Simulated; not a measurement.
# Molecular dynamics, with input and output: Cd2SO (part 1 of 2)

The run: molecular dynamics of Cd2SO (R3m, 4 atoms in the cell). Method and program: DFT, PBEsol, plane waves, PAW, no spin polarisation.

The structure was built on a prototype by a generator; it need not be a known phase. The geometry comes from this level: r2SCAN. It belongs to a series of runs on one base structure; here: NVT, Nosé–Hoover thermostat at 800 K.

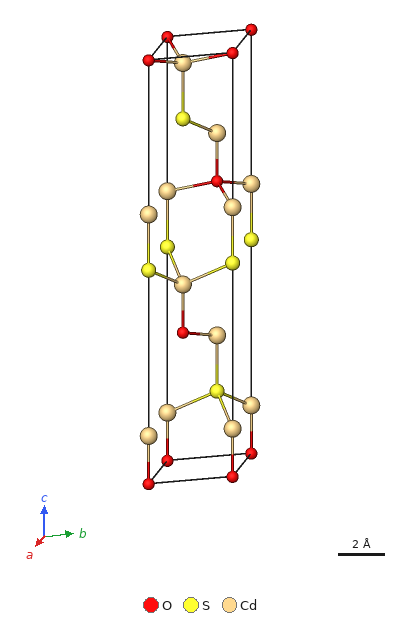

*The input geometry (ball-and-stick view of the cell 3 times as large as that of the calculation, set on its symmetry axes, seen slightly off an axis). An atom can appear more than once, as a periodic image.*

Near neighbours in the periodic cell (some may lie outside the picture): O has 4 Cd at 2.18 to 2.29 Å; S has 4 Cd at 2.48 to 2.53 Å; Cd has 3 O at 2.29 Å and 1 S at 2.53 Å; Cd has 1 O at 2.18 Å and 3 S at 2.48 Å.

**The input**
```yaml
crystal:
  lattice:
    - [1.9212278451, 1.1092214135, 6.3998813876]
    - [-1.9212278451, 1.1092214135, 6.3998813876]
    - [0.0, -2.2184428271, 6.3998813876]
  atoms:
    - { symbol: O, position: [-0.0011182987, -0.0011182987, -0.0011182987] }
    - { symbol: S, position: [0.5034979124, 0.5034979124, 0.5034979124] }
    - { symbol: Cd, position: [0.6351229557, 0.6351229557, 0.6351229557] }
    - { symbol: Cd, position: [0.1124974306, 0.1124974306, 0.1124974306] }
kpoints:
  mp_grid: { grid: [4, 4, 4] }
hamiltonian:
  xc: pbesol
scf:
  occupations: { method: fermi_dirac, width: 0.069 }
md:
  ensemble: nvt_nose_hoover
  temperature: 800
  timestep: 1.0
  n_steps: 30
  initial_velocities: maxwell_boltzmann
  seed: 9644
```

Command:
```bash
dft run input.yaml --threads 4 --pin off --max-ram 3686MiB --backend cpu --events-out ev --progress --plain --runs-dir out
```

**Output**
```
Warning: md: disabling space-group detection — thermal motion breaks the input geometry's symmetry, so no spatial operation reduces the k-mesh or symmetrises the density; time reversal is kept, so that k and −k are solved as one point where they differ and the mesh holds both, and exact exchange and, on two spinor components, a DFT+U term hold to it where the run has them: on two components no moment then forms, and a state that bears one, which a typed moment (crystal.atoms[].spin; refused beside efield: under a hybrid functional) reaches, can lie lower, under hf by electronvolts; crystal.symmetry.detect: false (a key that needs symmetry detection or time reversal refuses this as the deck is read) with time_reversal: false beside it drops time reversal too
basis.fft_grid_basis auto: the FFT boxes are laid along the combinations [[1, 0, -1], [0, 1, -1], [0, 0, 1]] of the cell's own vectors, 3.842, 3.842 and 6.773 Å long. The dense box has 27×27×48 points. Along the cell's own vectors, as sized, it would have 48×48×48, 3.16 times as many. Of the 6 symmetry operations that the crystal satisfies within crystal.symmetry.tolerance (time reversal apart; of a slab, those that keep its plane) the dense box along the cell's own vectors carries 6, and the one as laid loses 4 of those. basis.fft_grid_basis: typed keeps the cell's own vectors: state it where this run's energies or levels are differenced outside the engine with another run's, or held beside a run that keeps those vectors.
Engine: dft, aarch64-unknown-linux-gnu
Pseudopotentials: kind: paw
Pseudopotential: O, paw, valence charge 6, recommended cutoff 420 eV (normal), O.paw
Pseudopotential: S, paw, valence charge 6, recommended cutoff 420 eV (normal), S.paw
Pseudopotential: Cd, paw, valence charge 20, recommended cutoff 420 eV (normal), Cd.paw
Functional definition: PBEsol
  exchange = pbesol_x
  correlation = pbesol_c
Crystal: 4 atoms, lattice volume = 81.831 Å³
Basis set: ecut = 420 eV, 1605 PW (Γ), FFT grids on a1−a3, a2−a3, a3, exchange–correlation on 54×54×96 points (8 copies of the dense FFT grid, shifted against one another)
Bands: 32, of which v1, the nominal top of the filled ones, is band 26 counted from 1 (25 counted from 0)
Symmetry: 1 space group operations
k-points: 36 of 64 (time reversal used)
Non-local potential: O, projectors of the file, l = 0: 2, l = 1: 2, l = 2: 1
Non-local potential: S, projectors of the file, l = 0: 2, l = 1: 2, l = 2: 2
Non-local potential: Cd, projectors of the file, l = 0: 3, l = 1: 2, l = 2: 2, l = 3: 1
PAW form: soft (Blöchl's): semilocal exchange-correlation on the pseudo side does not see the compensation charge
PAW frozen core: O, regenerated for the run's functional, and the local potential with it (the file was generated under x = pbe(κ = 0.804, μ = 0.2195149727645171), c = pbe(β = 0.06672455060314922))
PAW frozen core: S, regenerated for the run's functional, and the local potential with it (the file was generated under x = pbe(κ = 0.804, μ = 0.2195149727645171), c = pbe(β = 0.06672455060314922))
PAW frozen core: Cd, regenerated for the run's functional, and the local potential with it (the file was generated under x = pbe(κ = 0.804, μ = 0.2195149727645171), c = pbe(β = 0.06672455060314922))
PAW one-centre angular grid: O, 110 points (default); XC on 64 Gauss nodes
PAW one-centre angular grid: S, 110 points (default); XC on 64 Gauss nodes
PAW one-centre angular grid: Cd, 590 points (default); XC on 64 Gauss nodes
Initial density: superposition of atomic densities (neutral atoms: chi_scale 0, normalization atom), corrected by the library's trained network
Initial wavefunctions: pseudopotential atomic-orbital guess
Functional: x = pbesol(κ = 0.804, μ = 0.12345679012345678), c = pbesol(β = 0.046)
SCF iter   1: F=—  HF=-17814.224209 eV  |F-HF|=—  |Δ(HF+E_count)|=         —  Δρ=1.03e-2  dr2=8.36e-2  ethr=1.77e-3  ⟨swp⟩=5.8  Hψ=4528  notcnv=0  defer=4
preconditioner: auto → Resta (q_TF=auto, 2.530 Å⁻¹)  ε∞=5.1  [insulator: Δε(μ)=0.495 eV  Ē_g=12.104 eV  σ=0.069 eV  W_gap=0.79  n_scr=28 (ndim 8)  ℏωp=24.6 eV  f_vac=0.118  D(μ)=0.39/eV (n_scr^D=0)  ε∞_Penn≈5.1]
SCF iter   2: F=—  HF=-17814.208117 eV  |F-HF|=—  |Δ(HF+E_count)|=   1.61e-2  Δρ=4.22e-3  dr2=1.43e-2  ethr=1.61e-4  ⟨swp⟩=2.0  Hψ=2243  notcnv=0  defer=50
SCF iter   3: F=—  HF=-17814.205561 eV  |F-HF|=—  |Δ(HF+E_count)|=   2.56e-3  Δρ=1.36e-3  dr2=2.00e-3  ethr=2.75e-5  ⟨swp⟩=2.0  Hψ=1767  notcnv=0  defer=50
SCF iter   4: F=—  HF=-17814.205227 eV  |F-HF|=—  |Δ(HF+E_count)|=   3.34e-4  Δρ=4.49e-4  dr2=2.40e-4  ethr=3.85e-6  ⟨swp⟩=2.0  Hψ=1559  notcnv=0  defer=50
SCF iter   5: F=—  HF=-17814.205247 eV  |F-HF|=—  |Δ(HF+E_count)|=   2.04e-5  Δρ=1.44e-4  dr2=2.50e-5  ethr=4.62e-7  ⟨swp⟩=2.0  Hψ=1603  notcnv=0  defer=50
SCF iter   6: F=—  HF=-17814.205257 eV  |F-HF|=—  |Δ(HF+E_count)|=   9.54e-6  Δρ=4.13e-5  dr2=1.70e-6  ethr=4.82e-8  ⟨swp⟩=2.0  Hψ=1708  notcnv=0  defer=50
SCF iter   7: F=—  HF=-17814.205257 eV  |F-HF|=—  |Δ(HF+E_count)|=   5.30e-7  Δρ=8.33e-6  dr2=7.42e-8  ethr=3.26e-9  ⟨swp⟩=2.0  Hψ=1709  notcnv=0  defer=50
SCF iter   8: F=—  HF=-17814.205257 eV  |F-HF|=—  |Δ(HF+E_count)|=   1.12e-7  Δρ=2.29e-6  dr2=4.69e-9  ethr=1.43e-10  ⟨swp⟩=2.0  Hψ=1667  notcnv=0  defer=50
SCF iter   9: F=-17814.205257 eV  HF=-17814.205257 eV  |F-HF|=3.35e-10  |Δ(HF+E_count)|=   5.73e-9  Δρ=1.17e-6  dr2=9.36e-10  ethr=7.69e-12  ⟨swp⟩=4.0  Hψ=3745  notcnv=0
SCF 1 converged in 9 iterations: F = -17814.205257 eV  dr2 = 9.36e-10
  greatest PAW one-centre occupation: 1.000 electrons in one spin orbital (limit 2), on the Cd atom at site 3 (counted from 0), in its partial waves of l = 0
md step     0: t =     0.00 fs  T =   800.0 K  F+E_penalty+E_count = -17814.20525741 eV  E_kin = 0.310224 eV  conserved = -17813.89503341 eV  (9 SCF iters)
Initial density: handed on by an earlier stage of this run
Initial wavefunctions: those handed on with the density
iter 1 solved again at ethr=1.57e-6 eV; its pass at ethr=3.10e-3 eV (dr2=8.17e-4 eV) is discarded
SCF iter   1: F=—  HF=-17814.204832 eV  |F-HF|=—  |Δ(HF+E_count)|=         —  Δρ=1.11e-3  dr2=4.22e-4  ethr=1.57e-6  ⟨swp⟩=2.1  Hψ=5118  notcnv=0
preconditioner: auto → Resta (q_TF=auto, 2.530 Å⁻¹)  ε∞=5.1  [insulator: Δε(μ)=0.499 eV  Ē_g=12.157 eV  σ=0.069 eV  W_gap=0.80  n_scr=28 (ndim 8)  ℏωp=24.6 eV  f_vac=0.110  D(μ)=0.39/eV (n_scr^D=0)  ε∞_Penn≈5.1]
SCF iter   2: F=—  HF=-17814.204720 eV  |F-HF|=—  |Δ(HF+E_count)|=   1.12e-4  Δρ=4.98e-4  dr2=8.96e-5  ethr=8.12e-7  ⟨swp⟩=2.0  Hψ=1658  notcnv=0
SCF iter   3: F=—  HF=-17814.204693 eV  |F-HF|=—  |Δ(HF+E_count)|=   2.77e-5  Δρ=1.20e-4  dr2=9.23e-6  ethr=1.72e-7  ⟨swp⟩=2.0  Hψ=1780  notcnv=0
SCF iter   4: F=—  HF=-17814.204682 eV  |F-HF|=—  |Δ(HF+E_count)|=   1.01e-5  Δρ=5.33e-5  dr2=2.55e-6  ethr=1.78e-8  ⟨swp⟩=2.0  Hψ=1784  notcnv=0
SCF iter   5: F=—  HF=-17814.204678 eV  |F-HF|=—  |Δ(HF+E_count)|=   4.43e-6  Δρ=2.18e-5  dr2=4.72e-7  ethr=4.91e-9  ⟨swp⟩=1.2  Hψ=1161  notcnv=0
SCF iter   6: F=—  HF=-17814.204678 eV  |F-HF|=—  |Δ(HF+E_count)|=   2.66e-8  Δρ=5.19e-6  dr2=2.78e-8  ethr=9.07e-10  ⟨swp⟩=2.3  Hψ=1452  notcnv=0
SCF iter   7: F=-17814.204678 eV  HF=-17814.204678 eV  |F-HF|=1.89e-10  |Δ(HF+E_count)|=   3.00e-9  Δρ=1.19e-6  dr2=1.48e-9  ethr=7.69e-12  ⟨swp⟩=2.9  Hψ=4200  notcnv=0
SCF 2 converged in 7 iterations: F = -17814.204678 eV  dr2 = 1.48e-9
md step     1: t =     1.00 fs  T =   798.5 K  F+E_penalty+E_count = -17814.20467801 eV  E_kin = 0.309643 eV  conserved = -17813.89503548 eV  (7 SCF iters)
[... from here on the SCF iterations and repeated set-up lines of each step are left out, up to the last step ...]
SCF 3 converged in 7 iterations: F = -17814.202718 eV  dr2 = 1.10e-9
md step     2: t =     2.00 fs  T =   793.4 K  F+E_penalty+E_count = -17814.20271819 eV  E_kin = 0.307682 eV  conserved = -17813.89503636 eV  (7 SCF iters)
SCF 4 converged in 7 iterations: F = -17814.199373 eV  dr2 = 8.62e-10
md step     3: t =     3.00 fs  T =   784.8 K  F+E_penalty+E_count = -17814.19937326 eV  E_kin = 0.304338 eV  conserved = -17813.89503601 eV  (7 SCF iters)
SCF 5 converged in 7 iterations: F = -17814.194658 eV  dr2 = 4.83e-10
md step     4: t =     4.00 fs  T =   772.7 K  F+E_penalty+E_count = -17814.19465798 eV  E_kin = 0.299626 eV  conserved = -17813.89503443 eV  (7 SCF iters)
SCF 6 converged in 3 iterations: F = -17814.188607 eV  dr2 = 1.28e-9
md step     5: t =     5.00 fs  T =   757.1 K  F+E_penalty+E_count = -17814.18860705 eV  E_kin = 0.293582 eV  conserved = -17813.89503154 eV  (3 SCF iters)
SCF 7 converged in 3 iterations: F = -17814.181275 eV  dr2 = 7.87e-10
md step     6: t =     6.00 fs  T =   738.2 K  F+E_penalty+E_count = -17814.18127514 eV  E_kin = 0.286261 eV  conserved = -17813.89502738 eV  (3 SCF iters)
SCF 8 converged in 2 iterations: F = -17814.172737 eV  dr2 = 1.31e-9
md step     7: t =     7.00 fs  T =   716.2 K  F+E_penalty+E_count = -17814.17273658 eV  E_kin = 0.277739 eV  conserved = -17813.89502209 eV  (2 SCF iters)
SCF 9 converged in 2 iterations: F = -17814.163085 eV  dr2 = 1.95e-9
md step     8: t =     8.00 fs  T =   691.4 K  F+E_penalty+E_count = -17814.16308454 eV  E_kin = 0.268110 eV  conserved = -17813.89501570 eV  (2 SCF iters)
SCF 10 converged in 2 iterations: F = -17814.152430 eV  dr2 = 2.44e-9
md step     9: t =     9.00 fs  T =   664.0 K  F+E_penalty+E_count = -17814.15242986 eV  E_kin = 0.257486 eV  conserved = -17813.89500827 eV  (2 SCF iters)
SCF 11 converged in 7 iterations: F = -17814.140899 eV  dr2 = 6.89e-10
md step    10: t =    10.00 fs  T =   634.4 K  F+E_penalty+E_count = -17814.14089943 eV  E_kin = 0.245994 eV  conserved = -17813.89499996 eV  (7 SCF iters)
SCF 12 converged in 3 iterations: F = -17814.128634 eV  dr2 = 7.25e-10
md step    11: t =    11.00 fs  T =   602.9 K  F+E_penalty+E_count = -17814.12863437 eV  E_kin = 0.233778 eV  conserved = -17813.89499084 eV  (3 SCF iters)
SCF 13 converged in 3 iterations: F = -17814.115788 eV  dr2 = 2.77e-10
md step    12: t =    12.00 fs  T =   569.9 K  F+E_penalty+E_count = -17814.11578781 eV  E_kin = 0.220989 eV  conserved = -17813.89498103 eV  (3 SCF iters)
SCF 14 converged in 2 iterations: F = -17814.102523 eV  dr2 = 1.54e-9
md step    13: t =    13.00 fs  T =   535.9 K  F+E_penalty+E_count = -17814.10252260 eV  E_kin = 0.207792 eV  conserved = -17813.89497078 eV  (2 SCF iters)
SCF 15 converged in 3 iterations: F = -17814.089009 eV  dr2 = 4.29e-10
md step    14: t =    14.00 fs  T =   501.2 K  F+E_penalty+E_count = -17814.08900891 eV  E_kin = 0.194357 eV  conserved = -17813.89496019 eV  (3 SCF iters)
SCF 16 converged in 2 iterations: F = -17814.075422 eV  dr2 = 1.05e-9
md step    15: t =    15.00 fs  T =   466.4 K  F+E_penalty+E_count = -17814.07542171 eV  E_kin = 0.180858 eV  conserved = -17813.89494939 eV  (2 SCF iters)
SCF 17 converged in 3 iterations: F = -17814.061938 eV  dr2 = 3.61e-10
md step    16: t =    16.00 fs  T =   431.9 K  F+E_penalty+E_count = -17814.06193836 eV  E_kin = 0.167472 eV  conserved = -17813.89493859 eV  (3 SCF iters)
SCF 18 converged in 2 iterations: F = -17814.048736 eV  dr2 = 8.69e-10
md step    17: t =    17.00 fs  T =   398.1 K  F+E_penalty+E_count = -17814.04873619 eV  E_kin = 0.154375 eV  conserved = -17813.89492789 eV  (2 SCF iters)
SCF 19 converged in 2 iterations: F = -17814.035990 eV  dr2 = 2.82e-9
md step    18: t =    18.00 fs  T =   365.5 K  F+E_penalty+E_count = -17814.03599016 eV  E_kin = 0.141742 eV  conserved = -17813.89491738 eV  (2 SCF iters)
SCF 20 converged in 3 iterations: F = -17814.023871 eV  dr2 = 3.48e-10
md step    19: t =    19.00 fs  T =   334.6 K  F+E_penalty+E_count = -17814.02387059 eV  E_kin = 0.129741 eV  conserved = -17813.89490726 eV  (3 SCF iters)
SCF 21 converged in 7 iterations: F = -17814.012541 eV  dr2 = 1.02e-9
md step    20: t =    20.00 fs  T =   305.7 K  F+E_penalty+E_count = -17814.01254085 eV  E_kin = 0.118534 eV  conserved = -17813.89489780 eV  (7 SCF iters)
SCF 22 converged in 2 iterations: F = -17814.002155 eV  dr2 = 3.65e-9
md step    21: t =    21.00 fs  T =   279.2 K  F+E_penalty+E_count = -17814.00215507 eV  E_kin = 0.108276 eV  conserved = -17813.89488910 eV  (2 SCF iters)
SCF 23 converged in 3 iterations: F = -17813.992856 eV  dr2 = 8.46e-10
md step    22: t =    22.00 fs  T =   255.6 K  F+E_penalty+E_count = -17813.99285578 eV  E_kin = 0.099106 eV  conserved = -17813.89488114 eV  (3 SCF iters)
SCF 24 converged in 2 iterations: F = -17813.984771 eV  dr2 = 1.07e-9
md step    23: t =    23.00 fs  T =   235.1 K  F+E_penalty+E_count = -17813.98477141 eV  E_kin = 0.091154 eV  conserved = -17813.89487415 eV  (2 SCF iters)
SCF 25 converged in 3 iterations: F = -17813.978014 eV  dr2 = 5.55e-10
md step    24: t =    24.00 fs  T =   218.0 K  F+E_penalty+E_count = -17813.97801381 eV  E_kin = 0.084530 eV  conserved = -17813.89486842 eV  (3 SCF iters)
SCF 26 converged in 2 iterations: F = -17813.972676 eV  dr2 = 1.17e-9
md step    25: t =    25.00 fs  T =   204.6 K  F+E_penalty+E_count = -17813.97267560 eV  E_kin = 0.079328 eV  conserved = -17813.89486408 eV  (2 SCF iters)
SCF 27 converged in 2 iterations: F = -17813.968828 eV  dr2 = 1.61e-9
md step    26: t =    26.00 fs  T =   195.0 K  F+E_penalty+E_count = -17813.96882761 eV  E_kin = 0.075619 eV  conserved = -17813.89486120 eV  (2 SCF iters)
SCF 28 converged in 2 iterations: F = -17813.966516 eV  dr2 = 2.27e-9
md step    27: t =    27.00 fs  T =   189.4 K  F+E_penalty+E_count = -17813.96651647 eV  E_kin = 0.073452 eV  conserved = -17813.89485992 eV  (2 SCF iters)
SCF 29 converged in 2 iterations: F = -17813.965762 eV  dr2 = 2.25e-9
md step    28: t =    28.00 fs  T =   187.9 K  F+E_penalty+E_count = -17813.96576249 eV  E_kin = 0.072850 eV  conserved = -17813.89486042 eV  (2 SCF iters)
SCF 30 converged in 2 iterations: F = -17813.966558 eV  dr2 = 2.75e-9
md step    29: t =    29.00 fs  T =   190.3 K  F+E_penalty+E_count = -17813.96655795 eV  E_kin = 0.073807 eV  conserved = -17813.89486280 eV  (2 SCF iters)
iter 1 solved again at ethr=3.67e-7 eV; its pass at ethr=3.10e-3 eV (dr2=1.91e-4 eV) is discarded
SCF iter   1: F=—  HF=-17813.968887 eV  |F-HF|=—  |Δ(HF+E_count)|=         —  Δρ=4.28e-4  dr2=1.26e-4  ethr=3.67e-7  ⟨swp⟩=2.2  Hψ=5391  notcnv=0
preconditioner: auto → Resta (q_TF=auto, 2.530 Å⁻¹)  ε∞=5.1  [insulator: Δε(μ)=0.273 eV  Ē_g=12.194 eV  σ=0.069 eV  W_gap=0.64  n_scr=28 (ndim 8)  ℏωp=24.6 eV  f_vac=0.107  D(μ)=0.43/eV (n_scr^D=0)  ε∞_Penn≈5.1]
SCF iter   2: F=—  HF=-17813.968864 eV  |F-HF|=—  |Δ(HF+E_count)|=   2.22e-5  Δρ=1.88e-4  dr2=2.06e-5  ethr=2.42e-7  ⟨swp⟩=2.2  Hψ=1484  notcnv=0
SCF iter   3: F=—  HF=-17813.968867 eV  |F-HF|=—  |Δ(HF+E_count)|=   2.66e-6  Δρ=9.76e-5  dr2=6.41e-6  ethr=3.96e-8  ⟨swp⟩=2.0  Hψ=1787  notcnv=0
SCF iter   4: F=—  HF=-17813.968867 eV  |F-HF|=—  |Δ(HF+E_count)|=   2.35e-7  Δρ=2.35e-5  dr2=2.18e-7  ethr=1.23e-8  ⟨swp⟩=2.0  Hψ=1773  notcnv=0
SCF iter   5: F=—  HF=-17813.968866 eV  |F-HF|=—  |Δ(HF+E_count)|=   1.31e-6  Δρ=4.80e-6  dr2=2.51e-8  ethr=4.20e-10  ⟨swp⟩=2.0  Hψ=1317  notcnv=0
SCF iter   6: F=-17813.968866 eV  HF=-17813.968866 eV  |F-HF|=1.86e-10  |Δ(HF+E_count)|=   3.29e-9  Δρ=1.87e-6  dr2=2.92e-9  ethr=7.69e-12  ⟨swp⟩=4.0  Hψ=3778  notcnv=0
SCF 31 converged in 6 iterations: F = -17813.968866 eV  dr2 = 2.92e-9
md step    30: t =    30.00 fs  T =   196.7 K  F+E_penalty+E_count = -17813.96886607 eV  E_kin = 0.076290 eV  conserved = -17813.89486701 eV  (6 SCF iters)
```

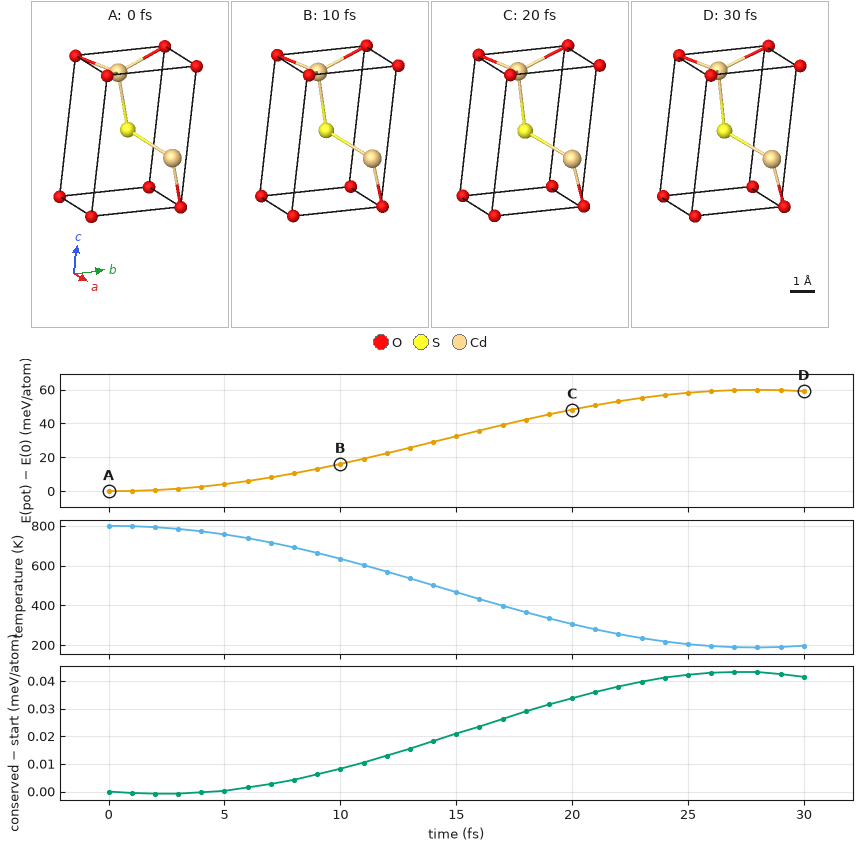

*Frames of the molecular dynamics (ball-and-stick, reduced simulation cell, seen slightly off an axis) above the curves, on which the letters mark them.*

The trajectory kept here has 31 frames over 30 fs. The temperature starts at 800 K, ranges from 188 to 800 K and averages 278 K over the second half. The potential energy ends 59.1 meV/atom above its first value. The conserved quantity stays within 0.044 meV/atom. With the common drift removed, the root-mean-square displacement is 0.14 Å.

```
SCF converged after 6 iterations
Free energy (F): -17813.968866 eV
Harris-Foulkes:  -17813.968866 eV  (|F-HF|=1.86e-10)
Internal energy: -17813.961755 eV  (E = F + TS)
E sigma→0 (E₀):  -17813.965311 eV
Entropy (-TS):   -0.007111 eV (-1.778 meV/atom)
Fermi energy:    8.265532 eV
--- Per-component energies (eV) ---
  E_band       = -971.068385
  E_kinetic    = 1289.017586
  E_local      = -8022.825117  (includes V_loc(G=0)·N_el)
  E_nonlocal   = 152.124300
  E_hartree    = 3676.443099
  E_xc         = -518.259816
  E_vxc        = -620.757869  (∫ρ·V_xc dr)
  E_paw        = -8765.208560  (= ΣΔE_a)
  E_vpaw       = -1121.514615  (= ΣTr[D̂ρ^β])
  E_aug_tail   = 0.002413  (compensation charges beyond the density's cutoff)
  E_ewald      = -5626.036816
  E_core_change = 0.781157  (= ΣΔE_core)
  E_smearing   = -0.007111  (= −TS)
  E_closure    = 0.000000  (closes the sum)
  Σ components = -17813.968866   (vs F -17813.968866, Δ=0.00e0)
--- Forces (eV/Å), atoms counted from 1 ---
  atom   1  O      1.09347191    -0.56898628    -0.41553544
  atom   2  S     -0.86780633    -0.45761308     0.36127869
  atom   3  Cd    -0.98278992     0.59975394    -0.72698722
  atom   4  Cd     0.75713012     0.42684992     0.78122862
  max |Σ_I F_I| component: 1.54e-5 eV/Å
--- MD trajectory: 30 steps, t = 0.0 → 30.0 fs ---
  final state: T = 196.7 K   F+E_penalty+E_count = -17813.96886607 eV   E_kin = 0.076290 eV
  conserved energy: peak-to-peak 1.764e-4 eV (4.411e-5 eV/atom) over 30.0 fs
```

**File md.tsv**
```
# step	time_fs	lagrangian_ev	e_kin_ev	conserved_ev	temperature_k	n_scf	instantaneous_pressure_gpa	pulay_correction_pressure_gpa	volume_ang3	basis_selection	selection_volumetric_strain	selection_max_deviatoric_strain	pulay_correction_read	pulay_correction_kernel_widenings	a_ang	b_ang	c_ang	alpha_deg	beta_deg	gamma_deg	quantum_kinetic_energy_ev	gyration_radius_ang	target_temperature_k	e_deformation_potential
0	0.000000	-1.7814205257e4	3.1022399744e-1	-1.7813895033e4	800.0000	9	nan	nan	nan	nan	nan	nan	nan	nan	nan	nan	nan	nan	nan	nan	nan	nan	nan	0.0000000000e0
1	1.000000	-1.7814204678e4	3.0964254120e-1	-1.7813895035e4	798.5006	7	nan	nan	nan	nan	nan	nan	nan	nan	nan	nan	nan	nan	nan	nan	nan	nan	nan	0.0000000000e0
2	2.000000	-1.7814202718e4	3.0768200909e-1	-1.7813895036e4	793.4448	7	nan	nan	nan	nan	nan	nan	nan	nan	nan	nan	nan	nan	nan	nan	nan	nan	nan	0.0000000000e0
3	3.000000	-1.7814199373e4	3.0433812419e-1	-1.7813895036e4	784.8216	7	nan	nan	nan	nan	nan	nan	nan	nan	nan	nan	nan	nan	nan	nan	nan	nan	nan	0.0000000000e0
4	4.000000	-1.7814194658e4	2.9962629083e-1	-1.7813895034e4	772.6708	7	nan	nan	nan	nan	nan	nan	nan	nan	nan	nan	nan	nan	nan	nan	nan	nan	nan	0.0000000000e0
5	5.000000	-1.7814188607e4	2.9358213938e-1	-1.7813895032e4	757.0843	3	nan	nan	nan	nan	nan	nan	nan	nan	nan	nan	nan	nan	nan	nan	nan	nan	nan	0.0000000000e0
6	6.000000	-1.7814181275e4	2.8626133098e-1	-1.7813895027e4	738.2055	3	nan	nan	nan	nan	nan	nan	nan	nan	nan	nan	nan	nan	nan	nan	nan	nan	nan	0.0000000000e0
7	7.000000	-1.7814172737e4	2.7773918496e-1	-1.7813895022e4	716.2288	2	nan	nan	nan	nan	nan	nan	nan	nan	nan	nan	nan	nan	nan	nan	nan	nan	nan	0.0000000000e0
```

Run time: the PBEsol dynamics run behind this (4 atoms in its input) took 37 s of wall time on 4 threads of Arm Neoverse V1, with a peak memory of 0.44 GiB. The host was shared, so the time is rough. The program was a development build.
